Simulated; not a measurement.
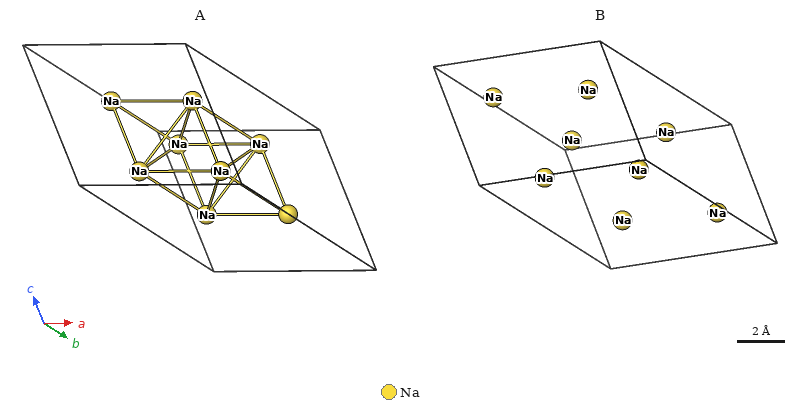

Two geometries of solid Na (built on the O_12 type) (coarse preliminary run), drawn at one scale. One is the start of a relaxation, the other its converged end. A ball-and-stick model of the cell of the calculation, seen from a free direction.

Method: DFT PBE, scalar-relativistic, plane waves, PAW. Settings: plane-wave cutoff 420 eV; k-point mesh 4 × 4 × 4; occupations gaussian; smearing width 0.1 eV; no spin polarisation; cell and atoms relaxed; force threshold 0.04 eV/Å; at most 70 steps.

Which one is relaxed?

Answer. Structure A is the relaxed one. Case: O type (C2/m, No. 12). The energy falls by 800 meV per atom in 15 accepted moves (18 points after the start). The largest force component goes from 3.3 to 0.0022 eV/Å. Pressure: 2.33 GPa at the start and −0.03 GPa at the end. The line search rejected the trial step at point 13 of the run. At 2 points the geometry stayed and the basis and grid were re-selected for the new cell (energy shift of 1.3 meV per atom at most each time). The largest moves relative to the cell, 1.38 Å, are those of Na atoms. The drawn cell changes as follows: a = b 8.000 → 7.599 Å (−5.0 %), c 6.083 → 7.217 Å (+18.6 %), α 111.2° → 118.3°, β 111.2° → 118.3°, γ 70.5° → 58.4°; the volume changes by −9.5 %. Near-neighbour distances that change, for instance: Na–Na 1.963 → 3.610 Å, Na–Na 4.929 → 3.705 Å, Na–Na 4.736 → 3.705 Å, Na–Na 4.756 → 3.795 Å. New bonds form: Na–Na (4.38 → 3.61 Å), Na–Na (4.41 → 3.61 Å). Bond angles that change, for instance: Na–Na–Na 90.5° → 61.7°, Na–Na–Na 89.7° → 118.3°, Na–Na–Na 89.7° → 61.7°. The space group (tolerance 0.01 Å) goes from C2/m (No. 12) to Cmme (No. 67).

The PBE cell relaxation behind this (8 atoms in its input) needed 66 s (wall time) on 4 threads (processor not recorded). The program was a development build.
